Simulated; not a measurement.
# SnSe2 (model cell, started as fluorite): following an unstable mode, part 2 of 3

Wanted: the energy along a soft mode of SnSe2 (model cell, started as fluorite) and the structure at the end.

DFT PBEsol, scalar-relativistic, plane waves, PAW.

So far, highest frequency on the path or at a solved wavevector (cm⁻¹): step 2 (phonons on a q mesh) 105. Also lowest frequency on the path (cm⁻¹): step 2 -160.

The structure was built from a prototype and need not be the compound's stable phase.

## Step 5: Energy along the mode, all amplitudes (two of the runs are shown above)

An imaginary frequency means negative curvature, so the energy should fall and then rise again as anharmonic terms take over.

Numbers from this step:

| Item | Value |
| --- | --- |
| depth at the lowest point sampled | 144.8 meV/atom |
| largest atomic shift at that point | 0.45 Å |

Table of energy from the parent by largest atomic shift:

```csv
largest atomic shift (Å),energy from the parent (meV/atom)
0.000,0
0.040,-3.42
0.080,-13.6
0.140,-38.6
0.220,-78.3
0.320,-121
0.450,-145
0.600,-115
```

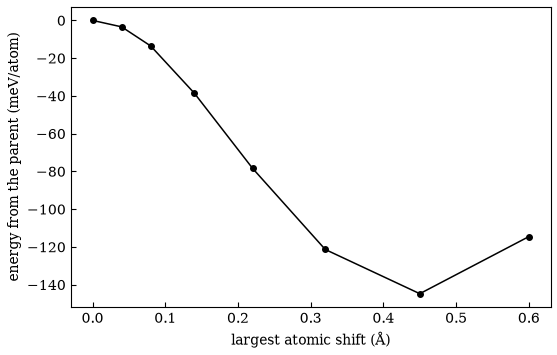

Energy from the parent against largest atomic shift.

Displacement at unit largest shift by atom:

| atom | x (Å) | y (Å) | z (Å) | size |
| --- | --- | --- | --- | --- |
| Sn1 | 0.00 | 0.00 | 0.00 | 0.00 |
| Sn2 | 0.00 | 0.00 | 0.00 | 0.00 |
| Se3 | 1.00 | 0.00 | 0.00 | 1.00 |
| Se4 | -1.00 | 0.00 | 0.00 | 1.00 |
| Se5 | 1.00 | 0.00 | 0.00 | 1.00 |
| Se6 | -1.00 | 0.00 | 0.00 | 1.00 |

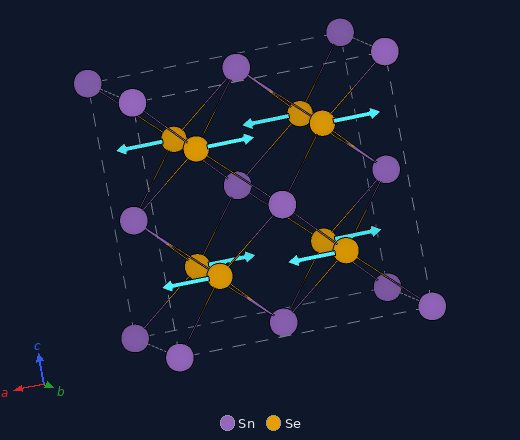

Displacement at unit largest shift as arrows, the longest 1 Å. Some periodic images of atoms are drawn too.

The lowest of the steps tried is at 0.45 Å, 145 meV/atom below the parent; the bottom of the well need not coincide with a step.

## Step 6: Relaxation from the frozen mode

Starting from the lowest point found, all atoms and the cell are let go, so that strain and other modes of the same symmetry can join in.

input.yaml reads:

```yaml
crystal:
  lattice:
    - [0.0, -3.377823094, -3.377823094]
    - [0.0, 3.377823094, -3.377823094]
    - [6.755646188, 0.0, 0.0]
  atoms:
    - { symbol: Sn, position: [0.0, 0.0, 0.0] }
    - { symbol: Sn, position: [0.5, 0.5, 0.5] }
    - { symbol: Se, position: [0.0, 0.5, 0.8166109485] }
    - { symbol: Se, position: [0.5, 0.0, 0.1833890515] }
    - { symbol: Se, position: [1.0, 0.5, 0.3166109485] }
    - { symbol: Se, position: [0.5, 0.0, 0.6833890515] }
kpoints:
  mp_grid: { grid: [8, 8, 6] }
hamiltonian:
  xc: pbesol
scf:
  occupations: { method: methfessel_paxton, width: 0.2 }
output:
  forces: true
  stress: true
  eigenvalues: true
relax:
  adjacent_minimum: "off"
  f_tol: 0.002
  max_steps: 120
  cell: { stress_tol: 0.03 }
```

Run with:

```
dft run input.yaml --threads 4 --pin off --max-ram 7168MiB --backend cpu --events-out ev --progress --plain --runs-dir out
```

Numbers of over 12 decimals in the logs are rounded to 6 here.

Log:

```text
[...]
Crystal: 6 atoms, lattice volume = 154.160 Å³
Basis set: ecut = 420 eV, 2983 PW (Γ), exchange–correlation on 64×64×96 points (8 copies of the dense FFT grid, shifted against one another)
Bands: 56, of which v1, the nominal top of the filled ones, is band 46 counted from 1 (45 counted from 0)
Symmetry: 16 space group operations
[...]
k-points: 60 of 384
[...]
SCF iter   1: F=—  HF=-33596.800804 eV  |F-HF|=—  |Δ(HF+E_count)|=         —  Δρ=2.84e-3  dr2=1.24e-2  ethr=1.77e-3  ⟨swp⟩=7.3  Hψ=13144  notcnv=0
[...]
SCF iter   6: F=-33596.794648 eV  HF=-33596.794648 eV  |F-HF|=1.87e-8  |Δ(HF+E_count)|=   7.01e-8  S|Δr|=    0.00e0  Δρ=3.25e-6  dr2=1.97e-8  ethr=1.09e-10  ⟨swp⟩=9.4  Hψ=15343  notcnv=0
SCF 1 converged in 6 iterations: F = -33596.794648 eV  dr2 = 1.97e-8
[...]
relax step   1: F+E_penalty+E_count = -33596.79464769 eV  Δ(F+E_penalty+E_count) = +0.000e0 eV  max|allowed force component| = 6.410e-3 eV/Å  Δτ_max = 0.0000 Å  P = +0.060 GPa  Ω = 154.160 Å³  (6 SCF iters, dr2 threshold 1.00e-7 eV, accepted)
Crystal: 6 atoms, lattice volume = 155.249 Å³
Basis set: ecut = 420 eV, 3023 PW (Γ), exchange–correlation on 64×64×96 points (8 copies of the dense FFT grid, shifted against one another)
[...]
SCF iter   5: F=-33597.062764 eV  HF=-33597.062764 eV  |F-HF|=1.76e-7  |Δ(HF+E_count)|=   1.07e-6  S|Δr|=    0.00e0  Δρ=1.44e-5  dr2=2.49e-7  ethr=6.52e-10  ⟨swp⟩=7.8  Hψ=17909  notcnv=0
SCF 2 converged in 5 iterations: F = -33597.062764 eV  dr2 = 2.49e-7
[...]
relax step   2: F+E_penalty+E_count = -33597.06276381 eV  Δ(F+E_penalty+E_count) = -2.681e-1 eV  max|allowed force component| = 1.557e-2 eV/Å  Δτ_max = 0.0071 Å  P = -0.315 GPa  Ω = 155.249 Å³  energy of the carried Pulay correction = -2.293e-4 eV  (5 SCF iters, dr2 threshold 6.00e-7 eV, accepted)
Crystal: 6 atoms, lattice volume = 153.931 Å³
Basis set: ecut = 420 eV, 2977 PW (Γ), exchange–correlation on 64×64×96 points (8 copies of the dense FFT grid, shifted against one another)
[...]
SCF iter   5: F=-33597.284874 eV  HF=-33597.284874 eV  |F-HF|=7.56e-9  |Δ(HF+E_count)|=   8.00e-8  S|Δr|=    0.00e0  Δρ=6.39e-6  dr2=5.88e-8  ethr=6.52e-10  ⟨swp⟩=7.7  Hψ=17534  notcnv=0
SCF 3 converged in 5 iterations: F = -33597.284874 eV  dr2 = 5.88e-8
relax step   3: F+E_penalty+E_count = -33597.28487400 eV  Δ(F+E_penalty+E_count) = -2.221e-1 eV  max|allowed force component| = 1.376e-1 eV/Å  Δτ_max = 0.0059 Å  P = +0.392 GPa  Ω = 153.931 Å³  energy of the carried Pulay correction = +4.842e-5 eV  (5 SCF iters, dr2 threshold 6.00e-7 eV, accepted)
[... from here on, the SCF cycles and remarks between the steps are left out ...]
relax step   4: F+E_penalty+E_count = -33597.38235462 eV  Δ(F+E_penalty+E_count) = -9.748e-2 eV  max|allowed force component| = 2.208e-1 eV/Å  Δτ_max = 0.0705 Å  P = +0.057 GPa  Ω = 157.607 Å³  energy of the carried Pulay correction = -7.204e-4 eV  (6 SCF iters, dr2 threshold 6.00e-7 eV, accepted)
relax step   5: F+E_penalty+E_count = -33597.48475390 eV  Δ(F+E_penalty+E_count) = -1.024e-1 eV  max|allowed force component| = 2.158e-2 eV/Å  Δτ_max = 0.0101 Å  P = +0.778 GPa  Ω = 155.899 Å³  energy of the carried Pulay correction = -3.654e-4 eV  (5 SCF iters, dr2 threshold 6.00e-7 eV, accepted)
relax step   6: F+E_penalty+E_count = -33597.52394361 eV  Δ(F+E_penalty+E_count) = -3.919e-2 eV  max|allowed force component| = 5.607e-2 eV/Å  Δτ_max = 0.0150 Å  P = -0.535 GPa  Ω = 159.650 Å³  energy of the carried Pulay correction = -1.140e-3 eV  (5 SCF iters, dr2 threshold 6.00e-7 eV, accepted)
relax step   7: F+E_penalty+E_count = -33597.52671915 eV  Δ(F+E_penalty+E_count) = -2.776e-3 eV  max|allowed force component| = 9.104e-2 eV/Å  Δτ_max = 0.0234 Å  P = +0.317 GPa  Ω = 158.064 Å³  energy of the carried Pulay correction = -8.147e-4 eV  (5 SCF iters, dr2 threshold 6.00e-7 eV, accepted)
relax step   8: F+E_penalty+E_count = -33597.53271148 eV  Δ(F+E_penalty+E_count) = -5.992e-3 eV  max|allowed force component| = 2.074e-3 eV/Å  Δτ_max = 0.0121 Å  P = +0.016 GPa  Ω = 158.462 Å³  energy of the carried Pulay correction = -8.967e-4 eV  (4 SCF iters, dr2 threshold 5.22e-7 eV, accepted)
relax step   9: F+E_penalty+E_count = -33597.53279859 eV  Δ(F+E_penalty+E_count) = -8.712e-5 eV  max|allowed force component| = 1.442e-3 eV/Å  Δτ_max = 0.0009 Å  P = +0.012 GPa  Ω = 158.478 Å³  energy of the carried Pulay correction = -8.999e-4 eV  (6 SCF iters, dr2 threshold 4.73e-9 eV, accepted)
relax step  10: F+E_penalty+E_count = -33597.60241155 eV  Δ(F+E_penalty+E_count) = -6.961e-2 eV  max|allowed force component| = 2.122e-3 eV/Å  Δτ_max = 0.0000 Å  P = +0.617 GPa  Ω = 158.478 Å³  stress off target by 1.76e0 GPa  SCF on the basis re-selected at this cell (its energy is not comparable with the rows above)  (8 SCF iters)
relax step  11: F+E_penalty+E_count = -33597.66270988 eV  Δ(F+E_penalty+E_count) = -6.030e-2 eV  max|allowed force component| = 4.554e-2 eV/Å  Δτ_max = 0.0145 Å  P = +0.343 GPa  Ω = 160.156 Å³  energy of the carried Pulay correction = -3.294e-4 eV  (6 SCF iters, dr2 threshold 6.00e-7 eV, accepted)
relax step  12: F+E_penalty+E_count = -33597.71334020 eV  Δ(F+E_penalty+E_count) = -5.063e-2 eV  max|allowed force component| = 1.331e-1 eV/Å  Δτ_max = 0.0381 Å  P = +0.251 GPa  Ω = 162.914 Å³  energy of the carried Pulay correction = -8.721e-4 eV  (6 SCF iters, dr2 threshold 6.00e-7 eV, accepted)
relax step  13: F+E_penalty+E_count = -33597.73379914 eV  Δ(F+E_penalty+E_count) = -2.046e-2 eV  max|allowed force component| = 3.538e-1 eV/Å  Δτ_max = 0.0313 Å  P = +0.807 GPa  Ω = 158.568 Å³  energy of the carried Pulay correction = +2.803e-5 eV  (6 SCF iters, dr2 threshold 6.00e-7 eV, accepted)
relax step  14: F+E_penalty+E_count = -33597.82528335 eV  Δ(F+E_penalty+E_count) = -9.148e-2 eV  max|allowed force component| = 3.092e-3 eV/Å  Δτ_max = 0.0559 Å  P = +0.489 GPa  Ω = 163.104 Å³  energy of the carried Pulay correction = -8.783e-4 eV  (6 SCF iters, dr2 threshold 6.00e-7 eV, accepted)
relax step  15: F+E_penalty+E_count = -33597.85866390 eV  Δ(F+E_penalty+E_count) = -3.338e-2 eV  max|allowed force component| = 8.837e-3 eV/Å  Δτ_max = 0.0210 Å  P = +0.452 GPa  Ω = 164.181 Å³  energy of the carried Pulay correction = -1.077e-3 eV  (6 SCF iters, dr2 threshold 6.00e-7 eV, accepted)
relax step  16: F+E_penalty+E_count = -33597.86636529 eV  Δ(F+E_penalty+E_count) = -7.701e-3 eV  max|allowed force component| = 3.484e-2 eV/Å  Δτ_max = 0.0171 Å  P = -0.410 GPa  Ω = 167.520 Å³  energy of the carried Pulay correction = -1.723e-3 eV  (6 SCF iters, dr2 threshold 6.00e-7 eV, accepted)
relax step  17: F+E_penalty+E_count = -33597.86809149 eV  Δ(F+E_penalty+E_count) = -1.726e-3 eV  max|allowed force component| = 1.084e-2 eV/Å  Δτ_max = 0.0020 Å  P = +0.083 GPa  Ω = 166.122 Å³  energy of the carried Pulay correction = -1.448e-3 eV  (5 SCF iters, dr2 threshold 4.28e-7 eV, accepted)
relax step  18: F+E_penalty+E_count = -33597.86824781 eV  Δ(F+E_penalty+E_count) = -1.563e-4 eV  max|allowed force component| = 9.114e-4 eV/Å  Δτ_max = 0.0018 Å  P = +0.006 GPa  Ω = 166.255 Å³  energy of the carried Pulay correction = -1.475e-3 eV  (5 SCF iters, dr2 threshold 2.80e-8 eV, accepted)
relax step  19: F+E_penalty+E_count = -33597.89948214 eV  Δ(F+E_penalty+E_count) = -3.123e-2 eV  max|allowed force component| = 3.857e-3 eV/Å  Δτ_max = 0.0000 Å  P = +0.278 GPa  Ω = 166.255 Å³  stress off target by 7.99e-1 GPa  SCF on the basis re-selected at this cell (its energy is not comparable with the rows above)  (8 SCF iters)
relax step  20: F+E_penalty+E_count = -33597.91430186 eV  Δ(F+E_penalty+E_count) = -1.482e-2 eV  max|allowed force component| = 5.537e-3 eV/Å  Δτ_max = 0.0167 Å  P = +0.123 GPa  Ω = 168.014 Å³  energy of the carried Pulay correction = -3.556e-4 eV  (5 SCF iters, dr2 threshold 6.00e-7 eV, accepted)
relax step  21: F+E_penalty+E_count = -33597.92079760 eV  Δ(F+E_penalty+E_count) = -6.496e-3 eV  max|allowed force component| = 5.118e-3 eV/Å  Δτ_max = 0.0220 Å  P = +0.131 GPa  Ω = 169.918 Å³  energy of the carried Pulay correction = -7.461e-4 eV  (5 SCF iters, dr2 threshold 4.42e-7 eV, accepted)
relax step  22: F+E_penalty+E_count = -33597.92092407 eV  Δ(F+E_penalty+E_count) = -1.265e-4 eV  max|allowed force component| = 1.653e-3 eV/Å  Δτ_max = 0.0006 Å  P = +0.008 GPa  Ω = 170.418 Å³  energy of the carried Pulay correction = -8.490e-4 eV  (5 SCF iters, dr2 threshold 5.53e-8 eV, accepted)
Basis set: ecut = 420 eV, 3381 PW (Γ), exchange–correlation on 54×54×150 points (8 copies of the dense FFT grid, shifted against one another)
[...]
SCF iter   7: F=-33597.921942 eV  HF=-33597.921942 eV  |F-HF|=2.18e-11  |Δ(HF+E_count)|=  4.37e-11  S|Δr|=    0.00e0  Δρ=6.69e-8  dr2=1.45e-11  ethr=1.00e-12  ⟨swp⟩=5.1  Hψ=14740  notcnv=0
SCF 23 converged in 7 iterations: F = -33597.921942 eV  dr2 = 1.45e-11
relax step  23: F+E_penalty+E_count = -33597.92194208 eV  Δ(F+E_penalty+E_count) = -1.018e-3 eV  max|allowed force component| = 1.497e-3 eV/Å  Δτ_max = 0.0000 Å  P = +0.006 GPa  Ω = 170.418 Å³  stress off target by 2.14e-2 GPa  SCF on the basis re-selected at this cell (its energy is not comparable with the rows above)  (7 SCF iters)
[...]
SCF converged after 7 iterations
[...]
Free energy (F): -33597.921942 eV
[...]
Internal energy: -33597.927160 eV  (E = F + TS)
E sigma→0 (E₀):  -33597.923247 eV
Entropy (-TS):   0.005218 eV (0.870 meV/atom)
Fermi energy:    7.278386 eV
Step filling:    the computed levels leave a gap of 0.0252 eV = 0.1 smearing widths at the electron count; against every level under it full and every level over it empty, smearing changes F+E_penalty+E_count by +2.531 meV and its σ→0 estimate by +1.227 meV
[...]
--- Forces (eV/Å), atoms counted from 1 ---
  atom   1  Sn    -0.00000000     0.00000000     0.00000000
  atom   2  Sn     0.00000000    -0.00000000    -0.00000000
  atom   3  Se    -0.00149664     0.00000000     0.00000000
  atom   4  Se     0.00149664    -0.00000000     0.00000000
  atom   5  Se    -0.00149664     0.00000000    -0.00000000
  atom   6  Se     0.00149664    -0.00000000    -0.00000000
  max |Σ_I F_I| component: 5.20e-18 eV/Å
--- Stress (GPa, compression-positive) ---
        0.021399      -0.000000       0.000000
       -0.000000      -0.001924      -0.000000
        0.000000      -0.000000      -0.001924
  P = ⅓ Tr σ = 0.0059 GPa (0.059 kbar)
--- Band table (eV; the first three rows and the last of 60) ---
  k-point 0: bands = [... 42 lower, 6.0280, 6.0280, 7.2062, 7.2062, 7.2314, 8.9915, 9.0822, 9.1010, ... 6 higher]
  k-point 1: bands = [... 42 lower, 6.0831, 6.0831, 7.1651, 7.1651, 7.3784, 8.8172, 9.0320, 9.2458, ... 6 higher]
  k-point 2: bands = [... 42 lower, 6.1997, 6.1997, 7.0721, 7.0721, 7.6982, 8.4600, 9.1307, 9.2840, ... 6 higher]
  k-point 59: bands = [... 42 lower, 4.9603, 4.9603, 5.2359, 5.2359, 8.9339, 8.9339, 9.8814, 9.8814, ... 6 higher]
--- Relaxed structure (20 steps of the walk, 20 accepted, 3 SCFs on fresh bases) ---
  F+E_penalty+E_count = -33597.92194208 eV   max|allowed force component| = 1.497e-3 eV/Å   (the final SCF, on the basis selected at the relaxed cell)
  cell:  # Å, volume = 170.4180 Å³
    - [0, -2.786009, -2.786009]
    - [0, 2.786009, -2.786009]
    - [10.977928, 0, 0.0]
  atoms:
    - { symbol: Sn, position: [0, 0, 6.419532002202018e-19] }
    - { symbol: Sn, position: [0.500000, 0.500000, 0.5] }
    - { symbol: Se, position: [0.0, 0.500000, 0.850295] }
    - { symbol: Se, position: [0.500000, 0.0, 0.149705] }
    - { symbol: Se, position: [1.0, 0.500000, 0.350295] }
    - { symbol: Se, position: [0.500000, 0.0, 0.649705] }
```

Run time: 3.5 min. Hardware: 4 threads of Arm Neoverse V1, shared host; peak memory 0.81 GiB.

Relaxation path (22 of 23):

```csv
step,energy less that of the first step (eV),largest force component (eV/Å),pressure (GPa),volume (Å³)
1,0.0000,0.0064,0.06,154.16
2,-0.2681,0.0156,-0.31,155.25
3,-0.4902,0.1376,0.39,153.93
4,-0.5877,0.2208,0.06,157.61
5,-0.6901,0.0216,0.78,155.90
6,-0.7293,0.0561,-0.53,159.65
7,-0.7321,0.0910,0.32,158.06
8,-0.7381,0.0021,0.02,158.46
9,-0.7382,0.0014,0.01,158.48
10*,-0.8078,0.0021,0.62,158.48
11,-0.8681,0.0455,0.34,160.16
13,-0.9392,0.3538,0.81,158.57
14,-1.0306,0.0031,0.49,163.10
15,-1.0640,0.0088,0.45,164.18
16,-1.0717,0.0348,-0.41,167.52
17,-1.0734,0.0108,0.08,166.12
18,-1.0736,0.0009,0.01,166.26
19*,-1.1048,0.0039,0.28,166.26
20,-1.1197,0.0055,0.12,168.01
21,-1.1261,0.0051,0.13,169.92
22,-1.1263,0.0017,0.01,170.42
23*,-1.1273,0.0015,0.01,170.42
```

Relaxation steps marked * repeat the geometry before them on a plane-wave basis chosen anew for their cell, so energy and pressure can jump there. Other such steps can lie between the rows shown.

The run keeps the 16 symmetry operations that it works with, so distortions that break them were not tested.

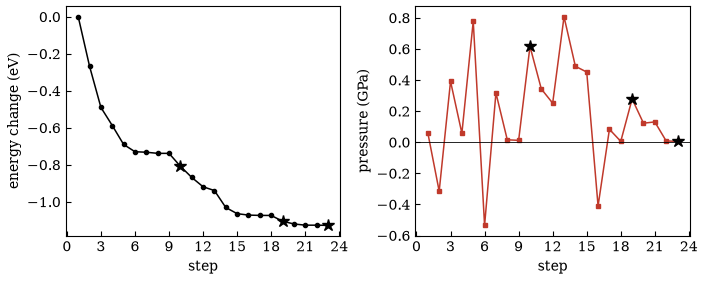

Energy and pressure along the relaxation. Stars mark steps on a basis chosen anew.

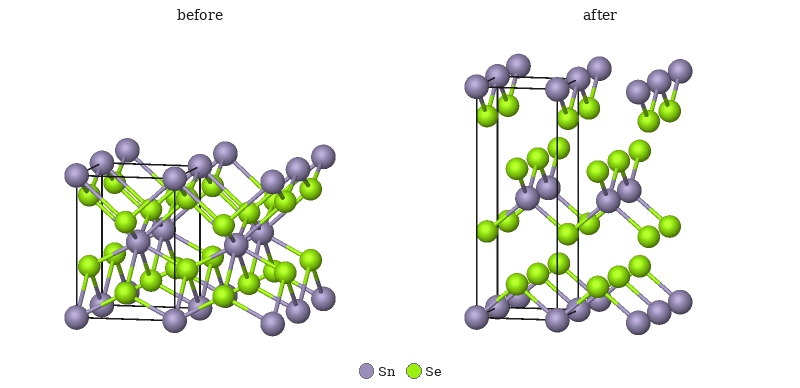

The structure before and after the relaxation, drawn at the same scale.

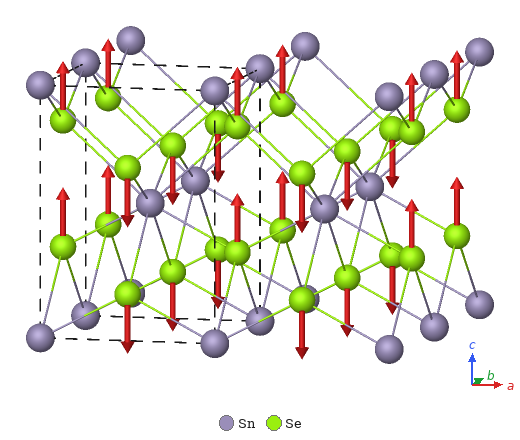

Displacements in the relaxation, exaggerated, measured against the changing cell; the longest in the cell stands for 0.37 Å. 2×2×1 cells are drawn. Some periodic images of atoms are drawn too.

| cell as run | before | after | change |
| --- | --- | --- | --- |
| a (Å) | 4.777 | 3.940 | -17.5 % |
| b (Å) | 4.777 | 3.940 | -17.5 % |
| c (Å) | 6.756 | 10.978 | +62.5 % |
| volume (Å³/atom) | 25.69 | 28.40 | +10.5 % |

The atoms that moved most (Å, as changes of fractional coordinates times the final cell):

```csv
atom,dx,dy,dz,length
Se5,0.370,0.000,0.000,0.370
Se4,-0.370,0.000,0.000,0.370
Se6,-0.370,0.000,0.000,0.370
Se3,0.370,0.000,0.000,0.370
```

Final coordinates:

```cif
data_structure
_symmetry_space_group_name_H-M 'P 1'
_symmetry_Int_Tables_number 1
_cell_length_a 3.9400
_cell_length_b 3.9400
_cell_length_c 10.9779
_cell_angle_alpha 90.000
_cell_angle_beta 90.000
_cell_angle_gamma 90.000
_cell_volume 170.42
loop_
_atom_site_label
_atom_site_type_symbol
_atom_site_fract_x
_atom_site_fract_y
_atom_site_fract_z
_atom_site_occupancy
Sn1 Sn 0.00000 0.00000 0.00000 1
Sn2 Sn 0.50000 0.50000 0.50000 1
Se3 Se 0.00000 0.50000 0.85030 1
Se4 Se 0.50000 0.00000 0.14970 1
Se5 Se 0.00000 0.50000 0.35030 1
Se6 Se 0.50000 0.00000 0.64970 1
```

This step gave:

| Item | Value |
| --- | --- |
| pressure | 0.005850 GPa |
| volume per atom | 28.40 Å³ |

The distorted start has space group P4_2/nmc; the relaxation ends in P4_2/nmc.

## Step 7: The new phase in its own primitive cell

The relaxed structure is symmetrised, reduced to its primitive cell and relaxed tightly, as its phonons need.

input.yaml reads:

```yaml
crystal:
  lattice:
    - [3.940011569, 0.0, 0.0]
    - [0.0, 3.940011569, 0.0]
    - [0.0, 0.0, 10.9779282691]
  atoms:
    - { symbol: Sn, position: [0.0, 0.0, 0.0] }
    - { symbol: Sn, position: [0.5, 0.5, 0.5] }
    - { symbol: Se, position: [0.0, 0.5, 0.8502952496] }
    - { symbol: Se, position: [0.5, 0.0, 0.1497047504] }
    - { symbol: Se, position: [0.0, 0.5, 0.3502952496] }
    - { symbol: Se, position: [0.5, 0.0, 0.6497047504] }
kpoints:
  mp_grid: { grid: [10, 10, 4] }
hamiltonian:
  xc: pbesol
scf:
  occupations: { method: methfessel_paxton, width: 0.2 }
output:
  forces: true
  stress: true
  eigenvalues: true
relax:
  adjacent_minimum: "off"
  f_tol: 0.001
  max_steps: 60
  cell: { stress_tol: 0.01 }
```

Log:

```text
[...]
Crystal: 6 atoms, lattice volume = 170.418 Å³
Basis set: ecut = 420 eV, 3381 PW (Γ), exchange–correlation on 54×54×150 points (8 copies of the dense FFT grid, shifted against one another)
Bands: 56, of which v1, the nominal top of the filled ones, is band 46 counted from 1 (45 counted from 0)
Symmetry: 16 space group operations
[...]
k-points: 63 of 400
[...]
cell:  # Å, volume = 170.4529 Å³
    - [3.938449, 0, 0.0]
    - [0, 3.938449, 0.0]
    - [0.0, 0.0, 10.988890]
  atoms:
    - { symbol: Sn, position: [0, 0, 0] }
    - { symbol: Sn, position: [0.500000, 0.500000, 0.5] }
    - { symbol: Se, position: [0, 0.500000, 0.850372] }
    - { symbol: Se, position: [0.500000, 0, 0.149628] }
    - { symbol: Se, position: [0, 0.500000, 0.350372] }
    - { symbol: Se, position: [0.500000, 0, 0.649628] }
[key lines of the parts left out:]
SCF converged after 6 iterations
Free energy (F): -33597.923873 eV
Fermi energy:    7.266496 eV
P = ⅓ Tr σ = 0.0002 GPa (0.002 kbar)
```

Elapsed: 56 s, on 4 threads; peak memory 0.81 GiB.

Little changed from the start: no atom moved by 0.005 Å and no cell edge by 0.1 %.

This step gave:

| Quantity | Value |
| --- | --- |
| pressure | 1.81e-4 GPa |
| volume per atom | 28.41 Å³ |

The largest force component left is 0.017 meV/Å and the pressure is 0.000 GPa, within the tolerances set. The cell now holds 28.41 Å³/atom.

(Part 2 of 3 ends here.)

[Logs are printed without paths, hosts, clocks, repeated set-up lines and the standing remarks that a program may print on its own settings, such as how far it seeks lower states.]

[Hosts, paths, dates, database ids (printed as entryN), source tags and the programs' standing remarks are cut or masked in the printed files.]
